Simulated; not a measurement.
**Dielectric function and optical constants of AlCr4B (model structure)**

Aim: the dielectric function of AlCr4B (model structure), and the optical constants that follow from it. The cell was made here by substitution or stacking, whether or not such a phase is known. It was built so: 1 of the 2 B atoms of the cell replaced by Al in the I4/mcm structure of Cr2B.

Main program and level: unnamed code; DFT, PBE, plane-wave PAW, default files, scalar-relativistic, independent-particle optical response without local fields.

**1. The structure**

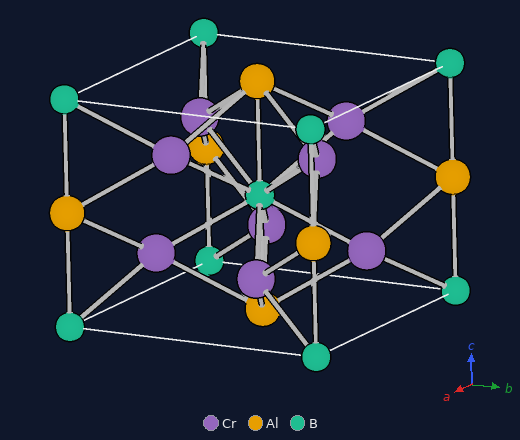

The cell as given, slightly off an axis (chromium purple, aluminium orange, boron teal). This picture shows the conventional cell, with its axes. Some periodic images of atoms are drawn too.

**2. Relaxation**

The structure was built or cut out here, so it is relaxed before any spectrum is computed.

This step: DFT, PBE, plane-wave PAW, default files, scalar-relativistic, relaxation.

input.yaml

```yaml
crystal:
  lattice:
    - [-2.71174068, 2.71174068, 2.25725608]
    - [2.71174068, -2.71174068, 2.25725608]
    - [2.71174068, 2.71174068, -2.25725608]
  atoms:
    - { symbol: Cr, position: [0.833, 0.667, 0.5], spin: 3.0 }
    - { symbol: Cr, position: [0.333, 0.833, 0.166], spin: 3.0 }
    - { symbol: Cr, position: [0.167, 0.333, 0.5], spin: 3.0 }
    - { symbol: Cr, position: [0.667, 0.167, 0.834], spin: 3.0 }
    - { symbol: Al, position: [0.75, 0.75, 0.0] }
    - { symbol: B, position: [0.25, 0.25, 0.0] }
magnetization:
  spin_polarized: true
kpoints:
  mp_grid: { grid: [7, 7, 7] }
scf:
  occupations: { method: fermi_dirac, width: 0.05 }
hamiltonian:
  xc: pbe
  pseudopotentials: { kind: paw }
output:
  forces: true
  stress: true
relax:
  f_tol: 0.02
  max_steps: 50
  cell: {}
```

Launch:

```bash
dft run input.yaml --threads 2 --pin off --max-ram 5120MiB --backend cpu --events-out ev --progress --plain --runs-dir out
```

Numbers of over 12 decimals in the logs are rounded to 6 here.

The log of the run:

```text
Engine: dft, aarch64-unknown-linux-gnu
Pseudopotentials: kind: paw
Pseudopotential: Cr, paw, valence charge 14, recommended cutoff 420 eV (normal), Cr.paw
Pseudopotential: Al, paw, valence charge 3, recommended cutoff 420 eV (normal), Al.paw
Pseudopotential: B, paw, valence charge 3, recommended cutoff 420 eV (normal), B.paw
Functional definition: PBE
  parameter kappa = 0.804
  parameter beta = 0.066725
  exchange = pbe_x(kappa = kappa, mu = beta*pi^2/3)
  correlation = pbe_c(beta = beta)
Crystal: 6 atoms, lattice volume = 66.395 Å³
Basis set: ecut = 420 eV, 1311 PW (Γ), exchange–correlation on 60×60×60 points (8 copies of the dense FFT grid, shifted against one another)
Bands: 45, of which v1, the nominal top of the filled ones, is band 31 counted from 1 (30 counted from 0)
Symmetry: 8 space group operations
Space group: I422 (ITA 97), of the structure as read, at distance tolerance 4.0e-5 Å
Magnetic group: BNS 97.151 (UNI 811), of the structure as read, at distance tolerance 4.0e-5 Å
k-points: 40 of 343 (time reversal used)
Non-local potential: Cr, projectors of the file, l = 0: 3, l = 1: 2, l = 2: 3, l = 3: 1
Non-local potential: Al, projectors of the file, l = 0: 2, l = 1: 2, l = 2: 1
Non-local potential: B, projectors of the file, l = 0: 2, l = 1: 2, l = 2: 1
PAW form: soft (Blöchl's): semilocal exchange-correlation on the pseudo side does not see the compensation charge
PAW one-centre angular grid: Cr, 590 points (default); XC on 64 Gauss nodes
PAW one-centre angular grid: Al, 110 points (default); XC on 64 Gauss nodes
PAW one-centre angular grid: B, 110 points (default); XC on 64 Gauss nodes
Initial density: superposition of atomic densities (chi_scale 0.1, normalization cell)
Starting moments: Σ|m| = 12 μB on 4 of 6 sites
Initial wavefunctions: pseudopotential atomic-orbital guess
Functional: x = pbe(κ = 0.804, μ = 0.219515), c = pbe(β = 0.066725)
SCF iter   1: F=—  HF=-14208.753045 eV  |F-HF|=—  |Δ(HF+E_count)|=         —  Δρ=1.85e-1 (↑1.85e-1 ↓6.37e-2)  dr2=3.68e1  dr2_m=4.10e0  M=6.658 μB ∫|m|=7.056 μB  β_m=0.30  ethr=3.10e-3  ⟨swp⟩=7.0  Hψ=13409  notcnv=0
Mixer restart at iter 1: flushing history
preconditioner: auto → Kerker (q_TF=auto, 2.697 Å⁻¹)  [metal: Δε(μ)=0.001 eV  Ē_g=7.269 eV  σ=0.050 eV  W_gap=0.01  n_scr=16 (ndim 8)  ℏωp=25.0 eV  f_vac=0.000  D(μ)=6.47/eV (n_scr^D=70)]
spin=Collinear: Kerker preconditioning applied to the charge; magnetization (m = ρ↑ − ρ↓) channel mixes plain (no charge-response kernel on spin).
SCF iter   2: F=—  HF=-14202.925811 eV  |F-HF|=—  |Δ(HF+E_count)|=    5.83e0  Δρ=1.00e-1 (↑1.00e-1 ↓4.02e-2)  dr2=1.04e1  dr2_m=1.67e0  M=6.495 μB ∫|m|=6.943 μB  β_m=0.45  ethr=3.10e-3  ⟨swp⟩=3.0  Hψ=7971  notcnv=0  defer=209
SCF iter   3: F=—  HF=-14201.586818 eV  |F-HF|=—  |Δ(HF+E_count)|=    1.34e0  Δρ=3.31e-2 (↑3.31e-2 ↓3.24e-2)  dr2=3.81e-1  dr2_m=5.26e-1  M=5.483 μB ∫|m|=6.008 μB  β_m=0.73  ethr=3.10e-3  ⟨swp⟩=3.4  Hψ=7539  notcnv=0  defer=208
SCF iter   4: F=—  HF=-14202.737937 eV  |F-HF|=—  |Δ(HF+E_count)|=    1.15e0  Δρ=2.25e-2 (↑2.25e-2 ↓2.22e-2)  dr2=2.68e-2  dr2_m=2.97e-1  M=3.798 μB ∫|m|=4.309 μB  β_m=0.86  ethr=6.14e-4  ⟨swp⟩=2.5  Hψ=7453  notcnv=0  defer=209
SCF iter   5: F=—  HF=-14203.750221 eV  |F-HF|=—  |Δ(HF+E_count)|=         —  Δρ=4.79e-2 (↑4.79e-2 ↓4.68e-2)  dr2=2.10e-2  dr2_m=1.36e0  M=0.683 μB ∫|m|=0.944 μB  β_m=1.00  ethr=4.32e-5  ⟨swp⟩=2.3  Hψ=6931  notcnv=0  defer=209
Mixer restart at iter 5: flushing history
SCF iter   6: F=—  HF=-14203.506092 eV  |F-HF|=—  |Δ(HF+E_count)|=   2.44e-1  Δρ=1.19e-2 (↑1.19e-2 ↓6.54e-3)  dr2=2.13e-2  dr2_m=5.04e-2  M=0.375 μB ∫|m|=0.467 μB  β_m=0.86  ethr=8.06e-5  ⟨swp⟩=2.0  Hψ=6031  notcnv=0  defer=248
SCF iter   7: F=—  HF=-14203.509505 eV  |F-HF|=—  |Δ(HF+E_count)|=   3.41e-3  Δρ=6.66e-3 (↑3.66e-3 ↓6.66e-3)  dr2=5.14e-3  dr2_m=1.56e-2  M=0.224 μB ∫|m|=0.271 μB  β_m=0.93  ethr=3.44e-5  ⟨swp⟩=2.4  Hψ=6966  notcnv=0  defer=219
SCF iter   8: F=—  HF=-14203.509653 eV  |F-HF|=—  |Δ(HF+E_count)|=   1.48e-4  Δρ=4.62e-3 (↑4.62e-3 ↓1.28e-3)  dr2=7.55e-3  dr2_m=4.62e-3  M=0.121 μB ∫|m|=0.143 μB  β_m=0.97  ethr=8.29e-6  ⟨swp⟩=2.2  Hψ=6979  notcnv=0  defer=210
SCF iter   9: F=—  HF=-14203.506762 eV  |F-HF|=—  |Δ(HF+E_count)|=   2.89e-3  Δρ=5.55e-4 (↑3.23e-4 ↓5.55e-4)  dr2=3.94e-4  dr2_m=2.73e-5  M=0.018 μB ∫|m|=0.019 μB  β_m=0.98  ethr=8.29e-6  ⟨swp⟩=2.0  Hψ=6699  notcnv=0  defer=210
SCF iter  10: F=—  HF=-14203.506720 eV  |F-HF|=—  |Δ(HF+E_count)|=   4.20e-5  Δρ=1.38e-4 (↑1.38e-4 ↓7.04e-5)  dr2=4.04e-6  dr2_m=5.59e-6  M=0.006 μB ∫|m|=0.007 μB  β_m=0.99  ethr=6.36e-7  ⟨swp⟩=2.7  Hψ=6260  notcnv=0  defer=210
SCF iter  11: F=—  HF=-14203.506743 eV  |F-HF|=—  |Δ(HF+E_count)|=   2.36e-5  Δρ=4.40e-5 (↑4.40e-5 ↓1.81e-5)  dr2=1.65e-6  dr2_m=2.57e-7  M=0.002 μB ∫|m|=0.002 μB  β_m=1.00  ethr=6.51e-9  ⟨swp⟩=2.4  Hψ=5886  notcnv=0  defer=210
SCF iter  12: F=—  HF=-14203.506743 eV  |F-HF|=—  |Δ(HF+E_count)|=   7.79e-8  Δρ=1.50e-5 (↑1.50e-5 ↓7.49e-6)  dr2=1.33e-7  dr2_m=6.01e-8  M=0.001 μB ∫|m|=0.001 μB  β_m=1.00  ethr=2.66e-9  ⟨swp⟩=2.7  Hψ=5592  notcnv=0  defer=210
SCF iter  13: F=—  HF=-14203.506743 eV  |F-HF|=—  |Δ(HF+E_count)|=   1.88e-8  Δρ=2.15e-6 (↑2.15e-6 ↓2.05e-6)  dr2=2.20e-9  dr2_m=1.64e-9  M=0.000 μB ∫|m|=0.000 μB  β_m=0.99  ethr=2.15e-10  ⟨swp⟩=2.9  Hψ=6465  notcnv=0  defer=210
SCF iter  14: F=—  HF=-14203.506743 eV  |F-HF|=—  |Δ(HF+E_count)|=   3.05e-9  Δρ=6.44e-7 (↑3.99e-7 ↓6.44e-7)  dr2=6.54e-10  dr2_m=2.93e-11  M=0.000 μB ∫|m|=0.000 μB  β_m=0.99  ethr=3.55e-12  ⟨swp⟩=2.4  Hψ=5932  notcnv=0  defer=210
SCF iter  15: F=-14203.506743 eV  HF=-14203.506743 eV  |F-HF|=5.46e-12  |Δ(HF+E_count)|=  1.09e-11  Δρ=9.68e-8 (↑7.23e-8 ↓9.68e-8)  dr2=1.09e-11  dr2_m=8.98e-13  M=0.000 μB ∫|m|=0.000 μB  ethr=1.05e-12  ⟨swp⟩=1.0  Hψ=8729  notcnv=0
WARN: the starting moments were not kept: the SCF closed with an absolute magnetisation of 5.2e-6 μB, where they sum to 12 μB in size (4 sites). That is at most 0.1 of that sum. Measured as dr2_m measures the in/out step, that magnetisation stands 6.4e-12 eV from none, at or under the dr2_threshold of 1.0e-7 eV: it is no larger than a step whose dr2_m would equal this threshold. The system may hold no moment; this SC [...]
SCF 1 converged in 15 iterations: F = -14203.506743 eV  dr2 = 1.09e-11
  greatest PAW one-centre occupation: 1.000 electrons in one spin orbital (limit 2), on the Cr atom at site 3 (counted from 0), in its partial waves of l = 0
[...]
the starting moments were not kept: the SCF closed with an absolute magnetisation of 5.3e-5 μB, where they sum to 12 μB in size (4 sites). That is at most 0.1 of that sum. Measured as dr2_m measures the in/out step, that magnetisation stands 5.0e-10 eV from none, at or under the dr2_threshold of 6.0e-7 eV: it is no larger than a step whose dr2_m would equal this threshold.
SCF 3 converged in 8 iterations: F = -14203.755339 eV  dr2 = 4.74e-8
  greatest PAW one-centre occupation: 1.000 electrons in one spin orbital (limit 2), on the Cr atom at site 2 (counted from 0), in its partial waves of l = 0
relax step   3: F+E_penalty+E_count = -14203.75533902 eV  Δ(F+E_penalty+E_count) = -7.746e-2 eV  max|allowed force component| = 3.684e-2 eV/Å  Δτ_max = 0.0648 Å  P = +1.627 GPa  Ω = 66.025 Å³  energy of the carried Pulay correction = +2.532e-4 eV  (8 SCF iters, dr2 threshold 6.00e-7 eV, accepted)
[...]
relax step   4: F+E_penalty+E_count = -14203.75718081 eV  Δ(F+E_penalty+E_count) = -1.842e-3 eV  max|allowed force component| = 1.562e-2 eV/Å  Δτ_max = 0.0064 Å  P = -1.015 GPa  Ω = 66.826 Å³  energy of the carried Pulay correction = -2.922e-4 eV  (8 SCF iters, dr2 threshold 6.00e-7 eV, accepted)
[...]
relax step   5: F+E_penalty+E_count = -14203.75834513 eV  Δ(F+E_penalty+E_count) = -1.164e-3 eV  max|allowed force component| = 1.299e-2 eV/Å  Δτ_max = 0.0054 Å  P = +0.140 GPa  Ω = 66.498 Å³  energy of the carried Pulay correction = -6.974e-5 eV  (8 SCF iters, dr2 threshold 6.00e-7 eV, accepted)
[...]
relax step   6: F+E_penalty+E_count = -14203.75846688 eV  Δ(F+E_penalty+E_count) = -1.217e-4 eV  max|allowed force component| = 7.436e-5 eV/Å  Δτ_max = 0.0027 Å  P = -0.008 GPa  Ω = 66.531 Å³  energy of the carried Pulay correction = -9.242e-5 eV  (7 SCF iters, dr2 threshold 1.16e-7 eV, accepted)
Initial wavefunctions: pseudopotential atomic-orbital guess (no wavefunctions were taken with the density)
iter 1 solved again at ethr=2.91e-8 eV; its pass at ethr=3.10e-3 eV (dr2=1.80e-5 eV) is discarded
SCF iter   1: F=—  HF=-14203.758629 eV  |F-HF|=—  |Δ(HF+E_count)|=         —  Δρ=6.74e-5 (↑6.74e-5 ↓6.74e-5)  dr2=2.68e-7  dr2_m=7.59e-11  M=-0.000 μB ∫|m|=0.000 μB  β_m=0.65  ethr=2.91e-8  ⟨swp⟩=3.0  Hψ=21214  notcnv=0
preconditioner: auto → Kerker (q_TF=auto, 2.064 Å⁻¹)  [metal: Δε(μ)=0.027 eV  Ē_g=5.677 eV  σ=0.050 eV  W_gap=0.13  n_scr=12 (ndim 8)  ℏωp=24.9 eV  f_vac=0.000  D(μ)=5.87/eV (n_scr^D=70)]
spin=Collinear: Kerker preconditioning applied to the charge; magnetization (m = ρ↑ − ρ↓) channel mixes plain (no charge-response kernel on spin).
SCF iter   2: F=—  HF=-14203.758606 eV  |F-HF|=—  |Δ(HF+E_count)|=   2.29e-5  Δρ=2.41e-5 (↑2.41e-5 ↓2.41e-5)  dr2=3.46e-8  dr2_m=1.86e-11  M=-0.000 μB ∫|m|=0.000 μB  β_m=0.65  ethr=4.32e-10  ⟨swp⟩=1.3  Hψ=3631  notcnv=0
SCF iter   3: F=—  HF=-14203.758609 eV  |F-HF|=—  |Δ(HF+E_count)|=   2.44e-6  Δρ=6.06e-7 (↑6.06e-7 ↓5.13e-7)  dr2=2.76e-10  dr2_m=3.58e-12  M=-0.000 μB ∫|m|=0.000 μB  β_m=0.58  ethr=5.59e-11  ⟨swp⟩=1.2  Hψ=3780  notcnv=0
SCF iter   4: F=—  HF=-14203.758609 eV  |F-HF|=—  |Δ(HF+E_count)|=   2.52e-7  Δρ=2.45e-7 (↑1.96e-7 ↓2.45e-7)  dr2=5.79e-11  dr2_m=2.50e-12  M=-0.000 μB ∫|m|=0.000 μB  β_m=0.76  ethr=1.00e-12  ⟨swp⟩=2.0  Hψ=5709  notcnv=0
SCF iter   5: F=—  HF=-14203.758609 eV  |F-HF|=—  |Δ(HF+E_count)|=  1.38e-10  Δρ=1.47e-7 (↑1.27e-7 ↓1.47e-7)  dr2=6.11e-11  dr2_m=7.28e-14  M=-0.000 μB ∫|m|=0.000 μB  β_m=0.86  ethr=1.00e-12  ⟨swp⟩=1.0  Hψ=3600  notcnv=0
SCF iter   6: F=-14203.758609 eV  HF=-14203.758609 eV  |F-HF|=7.28e-12  |Δ(HF+E_count)|=  1.46e-11  Δρ=4.71e-8 (↑4.12e-8 ↓4.71e-8)  dr2=6.27e-12  dr2_m=5.99e-15  M=-0.000 μB ∫|m|=0.000 μB  ethr=1.00e-12  ⟨swp⟩=2.0  Hψ=8716  notcnv=0
the starting moments were not kept: the SCF closed with an absolute magnetisation of 3.3e-7 μB, where they sum to 12 μB in size (4 sites). That is at most 0.1 of that sum. Measured as dr2_m measures the in/out step, that magnetisation stands 2.5e-14 eV from none, at or under the dr2_threshold of 6.0e-11 eV: it is no larger than a step whose dr2_m would equal this threshold.
SCF 7 converged in 6 iterations: F = -14203.758609 eV  dr2 = 6.27e-12
relax step   7: F+E_penalty+E_count = -14203.75860885 eV  Δ(F+E_penalty+E_count) = -1.420e-4 eV  max|allowed force component| = 8.506e-5 eV/Å  Δτ_max = 0.0000 Å  P = -0.004 GPa  Ω = 66.531 Å³  stress off target by 2.20e-2 GPa  SCF on the basis re-selected at this cell (its energy is not comparable with the rows above)  (6 SCF iters)
basis re-selected at this cell: Δ(F+E_penalty+E_count) = -1.420e-4 eV, ΔP = +0.004 GPa vs the last step (what re-selecting the basis moved, of the pressure what is left beyond the Pulay correction that the steps carried, after the strain that the cell walked since its last selection, with what the two solves' SCF thresholds leave and, on support functions, any second-order correction that the steps lacked; it is no m [...]
SCF converged after 6 iterations
Magnetization: -0.0000 μB (31.0000 up, 31.0000 down)
Absolute magnetization: 0.0000 μB (∫|ρ↑−ρ↓|, with the PAW one-centre terms)
Spin contamination: 0.0000 ħ² per cell (⟨S²⟩ above its minimum at these occupations)
Per-site moments (μB) at R_I (Å): [(-6.980215875797554e-8, 0.960748), (-6.980215847473672e-8, 0.960748), (-6.980215851759735e-8, 0.960748), (-6.980215856442057e-8, 0.960748), (3.6005360217465357e-9, 0.920786), (1.6559812402895513e-8, 0.920786)]
Free energy (F): -14203.758609 eV
Harris-Foulkes:  -14203.758609 eV  (|F-HF|=7.28e-12)
Internal energy: -14203.710292 eV  (E = F + TS)
E sigma→0 (E₀):  -14203.734450 eV
Entropy (-TS):   -0.048317 eV (-8.053 meV/atom)
Fermi energy:    16.182997 eV
--- Per-component energies (eV) ---
  E_band       = -680.977649
  E_kinetic    = 1445.512784
  E_local      = -5726.358350  (includes V_loc(G=0)·N_el)
  E_nonlocal   = 336.741240
  E_hartree    = 2504.461828
  E_xc         = -633.163477
  E_vxc        = -783.113365  (∫ρ·V_xc dr)
  E_paw        = -5325.606247  (= ΣΔE_a)
  E_vpaw       = -962.685271  (= ΣTr[D̂ρ^β])
  E_aug_tail   = 0.001421  (compensation charges beyond the density's cutoff)
  E_ewald      = -6805.299491
  E_smearing   = -0.048317  (= −TS)
  E_closure    = -0.000000  (closes the sum)
  Σ components = -14203.758609   (vs F -14203.758609, Δ=0.00e0)
--- Forces (eV/Å), atoms counted from 1 ---
  atom   1  Cr     0.00008506    -0.00008506     0.00000000
  atom   2  Cr    -0.00008506    -0.00008506     0.00000000
  atom   3  Cr    -0.00008506     0.00008506    -0.00000000
  atom   4  Cr     0.00008506     0.00008506    -0.00000000
  atom   5  Al     0.00000000    -0.00000000    -0.00000000
  atom   6  B     -0.00000000     0.00000000     0.00000000
  max |Σ_I F_I| component: 1.53e-16 eV/Å
--- Stress (GPa, compression-positive) ---
        0.005265       0.000000       0.000000
        0.000000       0.005265      -0.000000
        0.000000      -0.000000      -0.021987
  P = ⅓ Tr σ = -0.0038 GPa (-0.038 kbar)
--- Relaxed structure (6 steps of the walk, 6 accepted, 1 SCFs on fresh bases) ---
  F+E_penalty+E_count = -14203.75860885 eV   max|allowed force component| = 8.506e-5 eV/Å   (the final SCF, on the basis selected at the relaxed cell)
  cell:  # Å, volume = 66.5311 Å³
    - [-2.729700, 2.729700, 2.232209]
    - [2.729700, -2.729700, 2.232209]
    - [2.729700, 2.729700, -2.232209]
  atoms:
    - { symbol: Cr, position: [0.849167, 0.650833, 0.500000] }
    - { symbol: Cr, position: [0.349167, 0.849167, 0.198335] }
    - { symbol: Cr, position: [0.150833, 0.349167, 0.500000] }
    - { symbol: Cr, position: [0.650833, 0.150833, 0.801665] }
    - { symbol: Al, position: [0.750000, 0.750000, -1.3993622737183175e-19] }
    - { symbol: B, position: [0.25, 0.25, -1.3993622737183303e-19] }
```

The job ended after 82 s (2 threads of Arm Neoverse V2, shared host; peak memory 0.45 GiB).

Step by step:

| step | energy less that of the first step (eV) | largest force component (eV/Å) | pressure (GPa) | volume (Å³) |
| --- | --- | --- | --- | --- |
| 1 | 0.0000 | 0.6990 | 1.92 | 66.40 |
| 2 | -0.1711 | 0.3861 | 1.74 | 66.07 |
| 3 | -0.2486 | 0.0368 | 1.63 | 66.02 |
| 4 | -0.2504 | 0.0156 | -1.02 | 66.83 |
| 5 | -0.2516 | 0.0130 | 0.14 | 66.50 |
| 6 | -0.2517 | 0.0001 | -0.01 | 66.53 |
| 7* | -0.2519 | 0.0001 | 0.00 | 66.53 |

Relaxation steps marked * repeat the geometry before them on a plane-wave basis chosen anew for their cell, so energy and pressure can jump there.

The run keeps the 8 symmetry operations that it works with, so distortions that break them were not tested.

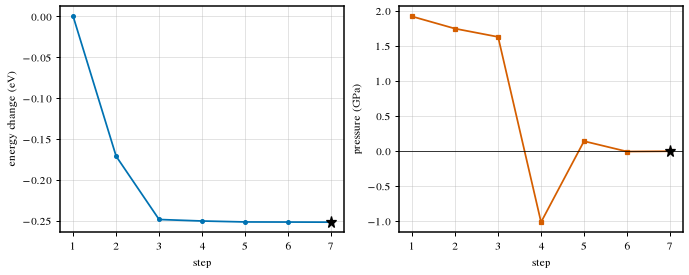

Energy and pressure along the relaxation. Stars mark steps on a basis chosen anew.

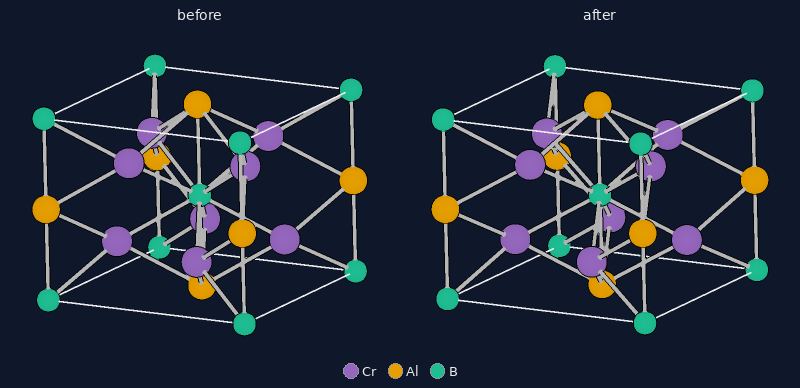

The structure before and after the relaxation, drawn at the same scale.

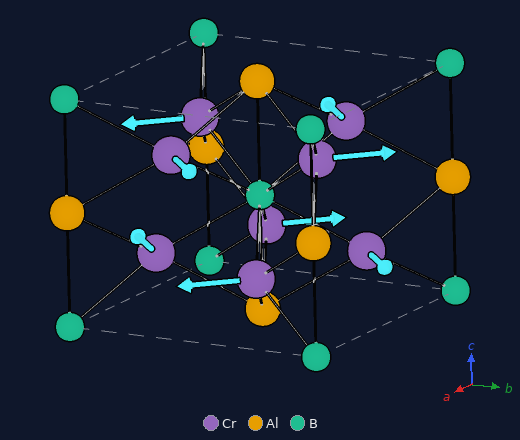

Displacements in the relaxation, exaggerated, measured against the changing cell; the longest in the cell stands for 0.12 Å. Some periodic images of atoms are drawn too.

| conventional cell, symmetrised | before | after | change |
| --- | --- | --- | --- |
| a (Å) | 5.423 | 5.459 | +0.7 % |
| b (Å) | 5.423 | 5.459 | +0.7 % |
| c (Å) | 4.515 | 4.464 | -1.1 % |
| volume (Å³/atom) | 11.07 | 11.09 | +0.2 % |

The atoms that moved most (Å, as changes of fractional coordinates times the final cell):

| atom | dx | dy | dz | length |
| --- | --- | --- | --- | --- |
| Cr4 | -0.088 | -0.088 | 0.000 | 0.125 |
| Cr1 | -0.088 | 0.088 | 0.000 | 0.125 |
| Cr3 | 0.088 | -0.088 | 0.000 | 0.125 |
| Cr2 | 0.088 | 0.088 | 0.000 | 0.125 |

Final coordinates:

```xyz
6
Lattice="-2.7297 2.7297 2.2322 2.7297 -2.7297 2.2322 2.7297 2.7297 -2.2322" Properties=species:S:1:pos:R:3 pbc="T T T"
Cr    0.8235    1.9062    2.2322
Cr    1.9062   -0.8235    2.2322
Cr    1.9062    0.8235    0.0000
Cr    0.8235    3.5532    0.0000
Al    0.0000    0.0000    3.3483
B     0.0000    0.0000    1.1161
```

The relaxation ends with a largest force component of 8.5e-5 eV/Å and a pressure of 0.00 GPa. The starting moments have collapsed: the run ends non-magnetic.

[end of part 1 of 2]

[Logs are printed without paths, hosts, clocks, repeated set-up lines and the standing remarks that a program may print on its own settings, such as how far it seeks lower states.]

[Hosts, paths, dates, database ids (printed as entryN), source tags and the programs' standing remarks are cut or masked in the printed files.]
